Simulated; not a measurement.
Single-point calculation of Ga4AsP3

System: Ga4AsP3 (R3m, 8 atoms in the cell).
Method: DFT, r2SCAN, plane waves, PAW.

The structure was built on a prototype by a generator; it need not be a known phase. The run did not end well. The geometry comes from this level: r2SCAN.

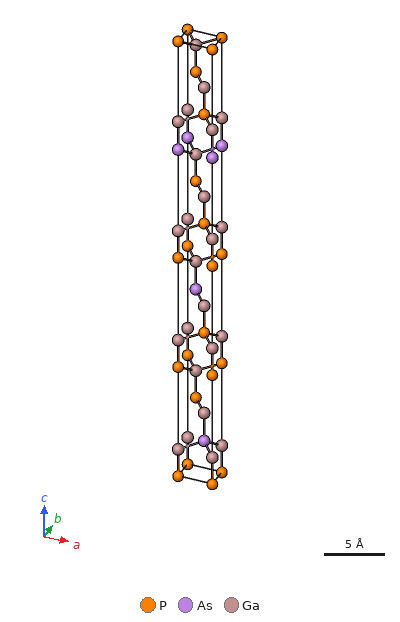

The input geometry (ball-and-stick view of the cell 3 times as large as that of the calculation, set on its symmetry axes, seen slightly off an axis). An atom can appear more than once, as a periodic image. Near neighbours in the periodic cell (some may lie outside the picture): P has 4 Ga at 2.36 to 2.38 Å; As has 4 Ga at 2.41 to 2.45 Å; Ga has 4 P at 2.36 to 2.38 Å; Ga has 1 As at 2.45 Å and 3 P at 2.37 Å; Ga has 3 As at 2.41 Å and 1 P at 2.36 Å.

The input:
```yaml
crystal:
  lattice:
    - [1.9460444888, 1.1235493095, 12.7150756967]
    - [-1.9460444888, 1.1235493095, 12.7150756967]
    - [0.0, -2.247098619, 12.7150756967]
  atoms:
    - { symbol: P, position: [0.0011390241, 0.0011390241, 0.0011390241] }
    - { symbol: P, position: [0.7500110053, 0.7500110053, 0.7500110053] }
    - { symbol: P, position: [0.4989032171, 0.4989032171, 0.4989032171] }
    - { symbol: As, position: [0.2498907577, 0.2498907577, 0.2498907577] }
    - { symbol: Ga, position: [0.6880537346, 0.6880537346, 0.6880537346] }
    - { symbol: Ga, position: [0.4369324012, 0.4369324012, 0.4369324012] }
    - { symbol: Ga, position: [0.1857259592, 0.1857259592, 0.1857259592] }
    - { symbol: Ga, position: [0.9393439009, 0.9393439009, 0.9393439009] }
kpoints:
  mp_grid: { grid: [6, 6, 6] }
hamiltonian:
  xc: r2scan
scf:
  occupations: { method: fixed }
dielectric: {}
```

Launched with:
```bash
dft run input.yaml --threads 4 --pin off --max-ram 6451MiB --backend cpu --events-out ev --progress --plain --runs-dir out
```

Log:
```
Engine: dft, aarch64-unknown-linux-gnu
Pseudopotentials: kind: paw
Pseudopotential: P, paw, valence charge 5, recommended cutoff 500 eV (meta_gga), P.paw
Pseudopotential: As, paw, valence charge 15, recommended cutoff 500 eV (meta_gga), As.paw
Pseudopotential: Ga, paw, valence charge 13, recommended cutoff 500 eV (meta_gga), Ga.paw
Functional definition: r2SCAN
  parameter k0 = 0.174
  parameter k1 = 0.065
  parameter a1 = 4.9479
  exchange = r2scan_x(k0 = k0, k1 = k1, a1 = a1)
  correlation = r2scan_c
Crystal: 8 atoms, lattice volume = 166.807 Å³
Basis set: ecut = 500 eV, 4253 PW (Γ), exchange–correlation on 384×384×384 points (64 copies of the dense FFT grid, shifted against one another)
Bands: 50, of which v1, the nominal top of the filled ones, is band 41 counted from 1 (40 counted from 0)
Symmetry: 6 space group operations
k-points: 68 of 216 (irreducible under 2 space group operations, time reversal used)
Non-local potential: P, projectors of the file, l = 0: 2, l = 1: 2, l = 2: 2
Non-local potential: As, projectors of the file, l = 0: 2, l = 1: 2, l = 2: 3, l = 3: 1
Non-local potential: Ga, projectors of the file, l = 0: 2, l = 1: 2, l = 2: 3, l = 3: 1
PAW form: soft (Blöchl's): semilocal exchange-correlation on the pseudo side does not see the compensation charge
PAW frozen core: P, regenerated for the run's functional (the file was generated under x = pbe(κ = 0.804, μ = 0.2195149727645171), c = pbe(β = 0.06672455060314922))
PAW frozen core: As, regenerated for the run's functional (the file was generated under x = pbe(κ = 0.804, μ = 0.2195149727645171), c = pbe(β = 0.06672455060314922))
PAW frozen core: Ga, regenerated for the run's functional (the file was generated under x = pbe(κ = 0.804, μ = 0.2195149727645171), c = pbe(β = 0.06672455060314922))
PAW one-centre angular grid: P, 302 points (default); XC on 160 Gauss nodes
PAW one-centre angular grid: As, 590 points (default); XC on 160 Gauss nodes
PAW one-centre angular grid: Ga, 590 points (default); XC on 160 Gauss nodes
Initial density: superposition of atomic densities (neutral atoms: chi_scale 0, normalization atom), corrected by the library's trained network
Initial wavefunctions: pseudopotential atomic-orbital guess
Functional: x = r2scan, c = r2scan; τ floored in thin density (d = 2e-4 eV/Å³)
SCF iter   1: F=—  HF=-22307.092247 eV  |F-HF|=—  |Δ(HF+E_count)|=         —  Δρ=8.66e-3  dr2=8.49e-2  dr2_τ=2.59e-2  ethr=1.77e-3  ⟨swp⟩=5.7  Hψ=11549  notcnv=0  defer=366
preconditioner: auto → Resta (q_TF=auto, 2.424 Å⁻¹)  ε∞=3.7  [insulator: Δε(μ)=1.693 eV  Ē_g=14.905 eV  n_scr=44 (ndim 8)  ℏωp=24.4 eV  f_vac=0.026  ε∞_Penn≈3.7]
SCF iter   2: F=—  HF=-22307.124692 eV  |F-HF|=—  |Δ(HF+E_count)|=   3.24e-2  Δρ=2.06e-3  dr2=5.23e-3  dr2_τ=3.65e-4  ethr=1.04e-4  ⟨swp⟩=3.0  Hψ=7020  notcnv=0  defer=476
SCF iter   3: F=—  HF=-22307.122641 eV  |F-HF|=—  |Δ(HF+E_count)|=   2.05e-3  Δρ=1.91e-3  dr2=2.81e-3  dr2_τ=3.81e-5  ethr=6.37e-6  ⟨swp⟩=2.0  Hψ=5773  notcnv=0  defer=476
SCF iter   4: F=—  HF=-22307.122979 eV  |F-HF|=—  |Δ(HF+E_count)|=   3.39e-4  Δρ=3.20e-4  dr2=2.00e-4  dr2_τ=3.84e-6  ethr=3.43e-6  ⟨swp⟩=2.0  Hψ=4078  notcnv=0  defer=476
SCF iter   5: F=—  HF=-22307.122987 eV  |F-HF|=—  |Δ(HF+E_count)|=   7.72e-6  Δρ=8.66e-5  dr2=1.54e-5  dr2_τ=6.25e-7  ethr=2.43e-7  ⟨swp⟩=2.1  Hψ=5980  notcnv=0  defer=476
SCF iter   6: F=—  HF=-22307.122989 eV  |F-HF|=—  |Δ(HF+E_count)|=   1.50e-6  Δρ=3.66e-5  dr2=2.93e-6  dr2_τ=1.08e-7  ethr=1.88e-8  ⟨swp⟩=2.3  Hψ=6014  notcnv=0  defer=471
SCF iter   7: F=—  HF=-22307.122921 eV  |F-HF|=—  |Δ(HF+E_count)|=   6.80e-5  Δρ=7.98e-6  dr2=1.76e-7  dr2_τ=2.78e-9  ethr=3.57e-9  ⟨swp⟩=3.0  Hψ=6707  notcnv=0  defer=471
SCF iter   8: F=—  HF=-22307.122921 eV  |F-HF|=—  |Δ(HF+E_count)|=   3.53e-8  Δρ=4.18e-6  dr2=3.02e-8  dr2_τ=8.93e-10  ethr=2.15e-10  ⟨swp⟩=2.0  Hψ=5978  notcnv=0  defer=471
SCF iter   9: F=—  HF=-22307.122921 eV  |F-HF|=—  |Δ(HF+E_count)|=   1.18e-8  Δρ=1.31e-6  dr2=2.81e-9  dr2_τ=1.36e-10  ethr=3.68e-11  ⟨swp⟩=2.1  Hψ=5642  notcnv=0  defer=471
SCF iter  10: F=—  HF=-22307.122921 eV  |F-HF|=—  |Δ(HF+E_count)|=  1.67e-10  Δρ=3.73e-7  dr2=5.08e-10  dr2_τ=6.26e-12  ethr=3.43e-12  ⟨swp⟩=2.0  Hψ=5983  notcnv=0  defer=471
SCF iter  11: F=-22307.122921 eV  HF=-22307.122921 eV  |F-HF|=3.64e-11  |Δ(HF+E_count)|=  1.24e-10  Δρ=1.86e-7  dr2=7.05e-11  dr2_τ=9.64e-13  ethr=1.00e-12  ⟨swp⟩=12.4  Hψ=14959  notcnv=0
SCF 1 converged in 11 iterations: F = -22307.122921 eV  dr2 = 7.05e-11
  greatest PAW one-centre occupation: 0.999 electrons in one spin orbital (limit 2), on the As atom at site 3 (counted from 0), in its partial waves of l = 2
```

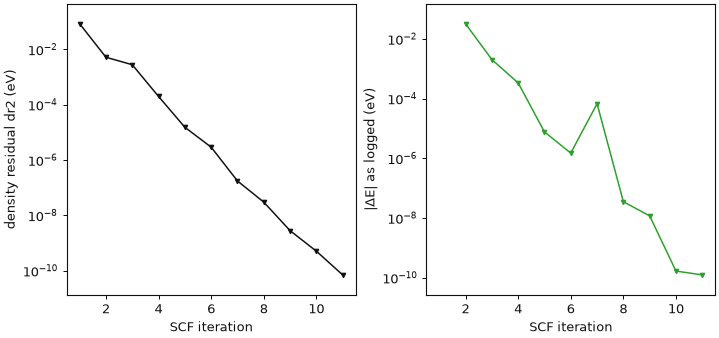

Convergence of the self-consistent field: density residual dr2 and size of the energy change against the SCF iteration. The run ended after 11 iterations.

```
NSCF: frozen V_eff on 5 k-points
DFPT response loops at Γ: preconditioner auto → Resta (q_TF=auto, 2.424 Å⁻¹)  ε∞=6.0 (no band partly filled); β = 1.00, the filter's whole step (`scf.mixing.beta` (0.50) is not read by the response loops at its default; to damp them type it under 1.00, their step now; it binds the ground state too); Broyden in place of MSR1
WARN: field response: the 6×6×6 k-mesh looks too coarse for the field response at k = (0.0000, 0.0000, 0.0000), direct gap 1.669 eV: take ε∞, Z* and everything formed from them as unconverged in the mesh. The response there varies over an interband length of 2.50 Å as this mesh's differences read it, which a coarse mesh reads short; the mesh's real-space period, 23.4 Å, is under 14 times that, 35.0 Å: for the points inside a basis there was no room: the run's memory limit does not hold the making of the basis; else type a denser kpoints.mp_grid, and compare
```

Outcome:

```csv
quantity,value
outcome,stopped at the time limit
space group (tolerance 0.01 Å),R3m (160)
hardware,"4 threads of Arm Neoverse V2, 24 GiB of memory available, shared host"
wall time,4.6 min (CPU time 18 min)
peak memory,5.7 GiB
```

What went wrong:

The run was cut off by its time limit, so the output is incomplete. Notes on the run: the k-point mesh is coarse for the field response.
